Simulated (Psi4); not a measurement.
# Excited-state calculation of AlHBrF

AlHBrF, SMILES [F][AlH][Br], computed with TDA (wB97X)/6-31G*, RKS (Psi4 1.11).

The geometry comes from this level: PBE0-D4/def2-TZVP.

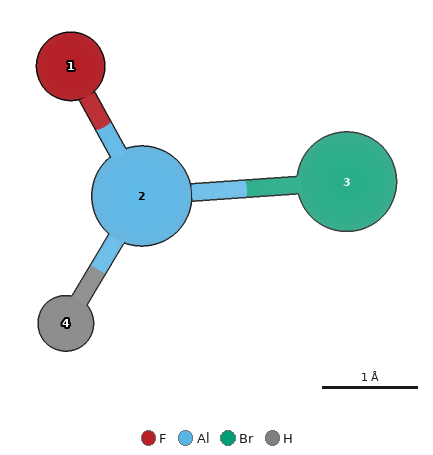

**Figure 1.** The structure (ball-and-stick view, seen at a tilt; atoms are numbered from 1 in the order of the input). Sticks mark near contacts. Bond lengths as drawn: Al–Br 2.24 Å, Al–F 1.64 Å and Al–H 1.56 Å.

Results in brief

```csv
quantity,value
outcome,converged
total energy,−2916.835507 hartree
basis functions,66
HOMO,−11.10 eV
LUMO,0.82 eV
dipole moment,1.27 D
lowest excitation,6.86 eV
hardware,"1 thread of Intel Xeon (Sapphire Rapids), 16 GiB of memory available, shared host"
wall time,21 s
peak memory,0.59 GiB
```

Input (job.in)
```python
memory 1600 MB

molecule molecule1 {
  0 1
  F      0.779100    -0.805100     1.280100
  Al     0.132300     0.076200     0.056400
  Br    -1.566600    -0.822700    -1.088000
  H      0.710500     1.491300    -0.268800
  symmetry c1
}

set basis 6-31G*
set puream true
set scf_type pk
set dft_radial_points 99
set dft_spherical_points 590
set save_jk true

from psi4.driver.procrouting.response.scf_response import tdscf_excitations
e_tot, wfn = energy("wb97x", return_wfn=True)
states = tdscf_excitations(wfn, states=8, tda=True)
print_variables()
```

Launch command:
```bash
psi4 -i job.in -o job.out -n 1
```

What the program printed
```
Psi4 1.11 release

   => Loading Basis Set <=

    Name: 6-31G*
    Role: ORBITAL
    Keyword: BASIS

         ---------------------------------------------------------
                                   SCF
                              RKS Reference
                        1 Threads,   1525 MiB Core
         ---------------------------------------------------------

  ==> Geometry <==

    Molecular point group: c1
    Full point group: C1

    Geometry (in Angstrom), charge = 0, multiplicity = 1:

       Center              X                  Y                   Z               Mass
    ------------   -----------------  -----------------  -----------------  -----------------
         F            1.609449688823    -0.196211587208     1.758968283147    18.998403162730
         AL           0.962649688823     0.685088412792     0.535268283147    26.981538530000
         BR          -0.736250311177    -0.213811587208    -0.609131716853    78.918337600000
         H            1.540849688823     2.100188412792     0.210068283147     1.007825032230

  Running in c1 symmetry.

  Rotational constants: A =      0.82627  B =      0.07795  C =      0.07123 [cm^-1]
  Rotational constants: A =  24770.90332  B =   2336.78690  C =   2135.34691 [MHz]
  Nuclear repulsion =  207.028600844508134

  Charge       = 0
  Multiplicity = 1
  Electrons    = 58
  Nalpha       = 29
  Nbeta        = 29

  ==> Algorithm <==

  SCF Algorithm Type is PK.
  DIIS enabled.
  MOM disabled.
  Fractional occupation disabled.
  Guess Type is SAD.
  Energy threshold   = 1.00e-06
  Density threshold  = 1.00e-06
  Integral threshold = 1.00e-12

  ==> Primary Basis <==

  Basis Set: 6-31G*
    Blend: 6-31G*
    Number of shells: 28
    Number of basis functions: 66
    Number of Cartesian functions: 71
    Spherical Harmonics?: true
    Max angular momentum: 2

  ==> DFT Potential <==

   => LibXC <=

    Version 7.1.2

   => Composite Functional: WB97X <=

    wB97X Hyb-GGA Exchange-Correlation Functional

    Deriv               =              1
    GGA                 =           TRUE
    Meta                =          FALSE

    Exchange Hybrid     =           TRUE
    MP2 Hybrid          =          FALSE

   => Exchange-Correlation Functionals <=

    1.0000   wB97X range-separated functional

   => Exact (HF) Exchange <=

    0.8423            HF,LR [omega = 0.3000]
    0.1577               HF

   => LibXC Density Thresholds  <==

    XC_HYB_GGA_XC_WB97X:  1.00E-14

   => Molecular Quadrature <=

    Radial Scheme          =       TREUTLER
    Pruning Scheme         =           NONE
    Nuclear Scheme         =       TREUTLER

    Blocking Scheme        =         OCTREE
    BS radius alpha        =              1
    Pruning alpha          =              1
    Radial Points          =             99
    Spherical Points       =            590
    Total Points           =         222505
    Total Blocks           =           1704
    Max Points             =            256
    Max Functions          =             63
    Weights Tolerance      =       1.00E-15

  ==> Integral Setup <==

  Using in-core PK algorithm.
   Calculation information:
      Number of atoms:                   4
      Number of AO shells:              28
      Number of primitives:             89
      Number of atomic orbitals:        71
      Number of basis functions:        66

      Integral cutoff                 1.00e-12
      Number of threads:                 1

  Performing in-core PK
  Using 7336098 doubles for integral storage.
  We computed 68436 shell quartets total.
  Whereas there are 82621 unique shell quartets.

  Computing range-separated integrals for PK
  We computed 68436 wK shell quartets total.
  Whereas there are 82621 wK unique shell quartets.

  ==> DiskJK: Disk-Based J/K Matrices <==

    J tasked:                  Yes
    K tasked:                  Yes
    wK tasked:                 Yes
    Omega:               3.000E-01
    Memory [MiB]:              847
    Schwarz Cutoff:          1E-12

  Cached 100.0% of DFT collocation blocks in 0.290 [GiB].

  Minimum eigenvalue in the overlap matrix is 2.7929644815E-02.
  Reciprocal condition number of the overlap matrix is 8.1525215836E-03.
    Using symmetric orthogonalization.

  ==> Pre-Iterations <==

  SCF Guess: Superposition of Atomic Densities via on-the-fly atomic UHF (no occupation information).

   -------------------------
    Irrep   Nso     Nmo
   -------------------------
     A         66      66
   -------------------------
    Total      66      66
   -------------------------

  ==> Iterations <==

                        Total Energy        Delta E     RMS |[F,P]|

   @RKS iter SAD: -2914.68316517857511   -2.91468e+03   0.00000e+00
   @RKS iter   1: -2916.51033669895332   -1.82717e+00   2.19016e-02 DIIS/ADIIS
   @RKS iter   2: -2916.61796126979834   -1.07625e-01   1.78283e-02 DIIS/ADIIS
   @RKS iter   3: -2916.83188070639153   -2.13919e-01   1.61891e-03 DIIS/ADIIS
   @RKS iter   4: -2916.83535502182576   -3.47432e-03   3.10842e-04 DIIS/ADIIS
   @RKS iter   5: -2916.83550162529082   -1.46603e-04   2.99491e-05 DIIS
   @RKS iter   6: -2916.83550646738649   -4.84210e-06   1.11373e-05 DIIS
   @RKS iter   7: -2916.83550707094173   -6.03555e-07   2.49269e-06 DIIS
   @RKS iter   8: -2916.83550710924965   -3.83079e-08   4.03543e-07 DIIS
  Energy and wave function converged.

  ==> Post-Iterations <==

   Electrons on quadrature grid:
      Ntotal   =   58.0000007018 ; deviation = 7.018e-07

    Orbital Energies [Eh]
    ---------------------

    Doubly Occupied:

       1A   -482.590851     2A    -62.516128     3A    -56.334774
       4A    -56.333373     5A    -56.333031     6A    -56.110415
       7A    -24.726849     8A     -8.802072     9A     -6.630794
      10A     -6.625159    11A     -6.624004    12A     -4.299753
      13A     -2.853349    14A     -2.848082    15A     -2.845524
      16A     -2.735626    17A     -2.734227    18A     -2.733330
      19A     -2.728923    20A     -2.728888    21A     -1.272921
      22A     -0.902615    23A     -0.586471    24A     -0.526869
      25A     -0.523064    26A     -0.505658    27A     -0.442179
      28A     -0.416433    29A     -0.408091

    Virtual:

      30A      0.030292    31A      0.060418    32A      0.111027
      33A      0.170618    34A      0.202014    35A      0.252209
      36A      0.279534    37A      0.335717    38A      0.380171
      39A      0.436939    40A      0.454008    41A      0.485531
      42A      0.505520    43A      0.572667    44A      0.629887
      45A      0.663270    46A      0.701735    47A      0.714756
      48A      0.786989    49A      0.851684    50A      0.879445
      51A      1.145267    52A      1.208399    53A      1.397257
      54A      1.450294    55A      1.469292    56A      1.872042
      57A      1.966663    58A      1.972699    59A      2.113369
      60A      2.143342    61A      2.679221    62A      4.833072
      63A      4.834247    64A      4.867179    65A      4.881275
      66A      5.041616

    Final Occupation by Irrep:
              A
    DOCC [    29 ]
    NA   [    29 ]
    NB   [    29 ]

  @RKS Final Energy: -2916.83550710924965

   => Energetics <=

    Nuclear Repulsion Energy =            207.0286008445081336
    One-Electron Energy =               -4472.0621128168522773
    Two-Electron Energy =                1442.5281529229830539
    DFT Exchange-Correlation Energy =     -94.3301480598883018
    Empirical Dispersion Energy =           0.0000000000000000
    VV10 Nonlocal Energy =                  0.0000000000000000
    Total Energy =                      -2916.8355071092491926

Computation Completed

Properties will be evaluated at   0.000000,   0.000000,   0.000000 [a0]

Properties computed using the SCF density matrix

 Multipole Moments:

 ------------------------------------------------------------------------------------
     Multipole            Electronic (a.u.)      Nuclear  (a.u.)        Total (a.u.)
 ------------------------------------------------------------------------------------

 L = 1.  Multiply by 2.5417464519 to convert [e a0] to [Debye]
 Dipole X            :         -5.0450248            5.2375308            0.1925060
 Dipole Y            :         -2.8681847            3.3203016            0.4521170
 Dipole Z            :         -3.2698109            3.1740982           -0.0957127
 Magnitude           :                                                    0.5006288

 ------------------------------------------------------------------------------------

	total time  =          5 seconds =       0.08 minutes

******************************************************************************************
**********                               WARNING                                **********
**********       The names of excited state variables changed between 1.5       **********
**********     and 1.6. For a quick solution, remove the symmetry specifier     **********
**********   from the variable name. For full details, see 'Notes on Psivars'   **********
**********                        in the documentation.                         **********
******************************************************************************************

         ---------------------------------------------------------
                         TDSCF excitation energies
         ---------------------------------------------------------

  ==> Options <==

     Residual threshold  : 1.0000e-04
     Initial guess       : denominators
     Reference           : RHF
     Solver type         : TDA (Davidson)

  ==> Requested Excitations <==

      8 singlet states with A symmetry

  ==> Seeking the lowest 8 singlet states with A symmetry

                         Generalized Davidson Solver

  ==> Options <==

    Max number of iterations        = 60
    Eigenvector tolerance           = 1.0000e-04
    Max number of expansion vectors = 1600

  => Iterations <=
                           Max[D[value]]     Max[|R|]   # vectors
  DavidsonSolver iter   1:   3.50380e-01  5.24773e-02     32
  DavidsonSolver iter   2:   5.44739e-03  1.68091e-02     40
  DavidsonSolver iter   3:   3.26959e-04  6.44954e-03     48
  DavidsonSolver iter   4:   2.10870e-05  1.21625e-03     56
  DavidsonSolver iter   5:   8.62204e-07  2.47003e-04     64
  DavidsonSolver iter   6:   3.00480e-08  5.69375e-05     69      Converged

******************************************************************************************
**********                               WARNING                                **********
**********  Length-gauge rotatory strengths are **NOT** gauge-origin invariant  **********
******************************************************************************************

                                    Excitation Energy         Total Energy        Oscillator Strength             Rotatory Strength
     #   Sym: GS->ES (Trans)        au              eV              au          au (length)    au (velocity)    au (length)    au (velocity)
    ---- -------------------- --------------- --------------- --------------- --------------- --------------- --------------- ---------------
     1        A->A (1 A)       0.25192         6.85503        -2916.58359      0.0070          0.0032          0.0001          0.0001
     2        A->A (1 A)       0.27201         7.40187        -2916.56349      0.0017          0.0000         -0.0004         -0.0005
     3        A->A (1 A)       0.27331         7.43722        -2916.56219      0.0410          0.0188          0.0001          0.0001
     4        A->A (1 A)       0.27509         7.48566        -2916.56041      0.0554          0.0664          0.0004          0.0003
     5        A->A (1 A)       0.28150         7.66003        -2916.55401      0.0725          0.0559         -0.0001         -0.0000
     6        A->A (1 A)       0.32608         8.87322        -2916.50942      0.2816          0.2512          0.0001          0.0001
     7        A->A (1 A)       0.34053         9.26617        -2916.49498      0.0619          0.0084         -0.0001         -0.0000
     8        A->A (1 A)       0.34510         9.39057        -2916.49041      0.0014          0.0009         -0.0000         -0.0000

Contributing excitations
Only contributions with abs(coeff) > 1.00e-01 will be printed:

Excited State    1 (1 A):   0.25192 au   180.87 nm f = 0.0070
  Sums of squares: Xssq =  1.000000e+00
     27a  ->  30a    -0.152135 ( 2.315%)
     29a  ->  30a     0.977570 (95.564%)
     29a  ->  35a     0.107782 ( 1.162%)

Excited State    2 (1 A):   0.27201 au   167.50 nm f = 0.0017
  Sums of squares: Xssq =  1.000000e+00
     27a  ->  30a     0.923173 (85.225%)
     27a  ->  35a     0.107756 ( 1.161%)
     28a  ->  31a     0.303889 ( 9.235%)
     29a  ->  30a     0.163172 ( 2.663%)

Excited State    3 (1 A):   0.27331 au   166.71 nm f = 0.0410
  Sums of squares: Xssq =  1.000000e+00
     27a  ->  31a    -0.254053 ( 6.454%)
     28a  ->  30a     0.805388 (64.865%)
     29a  ->  31a    -0.506505 (25.655%)

Excited State    4 (1 A):   0.27509 au   165.63 nm f = 0.0554
  Sums of squares: Xssq =  1.000000e+00
     28a  ->  30a    -0.505742 (25.578%)
     29a  ->  31a    -0.824623 (68.000%)
     29a  ->  32a     0.179567 ( 3.224%)

Excited State    5 (1 A):   0.28150 au   161.86 nm f = 0.0725
  Sums of squares: Xssq =  1.000000e+00
     27a  ->  30a    -0.313869 ( 9.851%)
     28a  ->  31a     0.930069 (86.503%)
     28a  ->  32a    -0.111313 ( 1.239%)

Excited State    6 (1 A):   0.32608 au   139.73 nm f = 0.2816
  Sums of squares: Xssq =  1.000000e+00
     24a  ->  31a    -0.138905 ( 1.929%)
     27a  ->  31a     0.837444 (70.131%)
     27a  ->  32a     0.103345 ( 1.068%)
     28a  ->  30a     0.137765 ( 1.898%)
     29a  ->  31a    -0.166393 ( 2.769%)
     29a  ->  32a    -0.407116 (16.574%)
     29a  ->  33a    -0.133245 ( 1.775%)

Excited State    7 (1 A):   0.34053 au   133.80 nm f = 0.0619
  Sums of squares: Xssq =  1.000000e+00
     23a  ->  30a    -0.161541 ( 2.610%)
     25a  ->  31a     0.159581 ( 2.547%)
     26a  ->  30a    -0.935421 (87.501%)
     28a  ->  32a     0.180391 ( 3.254%)

Excited State    8 (1 A):   0.34510 au   132.03 nm f = 0.0014
  Sums of squares: Xssq =  1.000000e+00
     24a  ->  30a     0.984227 (96.870%)
     24a  ->  35a     0.110037 ( 1.211%)

******************************************************************************************
**********                               WARNING                                **********
**********       The names of excited state variables changed between 1.5       **********
**********     and 1.6. For a quick solution, remove the symmetry specifier     **********
**********   from the variable name. For full details, see 'Notes on Psivars'   **********
**********                        in the documentation.                         **********
******************************************************************************************

  Variable Map:
  ----------------------------------------------------------------------------
  "CURRENT ENERGY"              =>   -2916.835507109250
  "CURRENT REFERENCE ENERGY"    =>   -2916.835507109250
  "DD SOLVATION ENERGY"         =>       0.000000000000
  "DFT FUNCTIONAL TOTAL ENERGY" =>   -2916.835507109249
  "DFT TOTAL ENERGY"            =>   -2916.835507109249
  "DFT VV10 ENERGY"             =>       0.000000000000
  "DFT XC ENERGY"               =>     -94.330148059888
  "GRID ELECTRONS ALPHA"        =>      29.000000350878
  "GRID ELECTRONS BETA"         =>      29.000000350878
  "GRID ELECTRONS TOTAL"        =>      58.000000701756
  "NUCLEAR REPULSION ENERGY"    =>     207.028600844508
  "ONE-ELECTRON ENERGY"         =>   -4472.062112816852
  "PCM POLARIZATION ENERGY"     =>       0.000000000000
  "PE ENERGY"                   =>       0.000000000000
  "SCF ITERATION ENERGY"        =>   -2916.835507109250
  "SCF ITERATIONS"              =>       8.000000000000
  "SCF TOTAL ENERGY"            =>   -2916.835507109250
  "TWO-ELECTRON ENERGY"         =>    1442.528152922983
  "XC GRID RADIAL POINTS"       =>      99.000000000000
  "XC GRID SPHERICAL POINTS"    =>     590.000000000000
  "XC GRID TOTAL POINTS"        =>  222505.000000000000

  Array Variable Map:
  ----------------------------------------------------------------------------
  "CURRENT DIPOLE"              =>       0.192506043992 ... -0.095712692468 1 by 3
  "SCF DIPOLE"                  =>       0.192506043992 ... -0.095712692468 1 by 3
  "SCF TOTAL ENERGIES"          =>   -2914.683165178575 ... -2916.835507109250 1 by 9

    Psi4 run time: 0:00:19.30
```

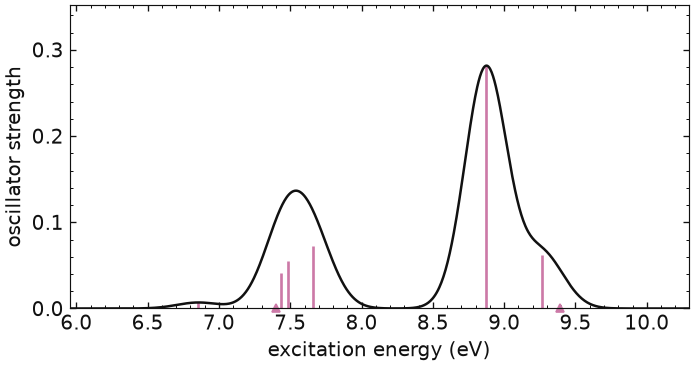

**Figure 2.** Computed excitations as sticks (degenerate states added up, dark ones marked on the axis), with a Gaussian envelope of 0.35 eV full width at half maximum, scaled to the tallest. Of the 8 states the lowest lies at 6.86 eV (f = 0.007); the strongest line is at 8.87 eV, or 140 nm (f = 0.282).

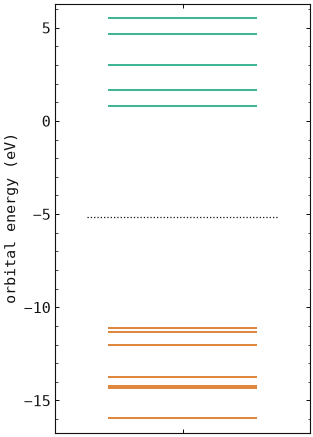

**Figure 3.** Orbital energies near the frontier; the dotted line parts filled from empty levels, and levels within 0.02 eV of each other stand side by side. Highest filled −11.10 eV, lowest empty 0.82 eV, 11.92 eV apart.
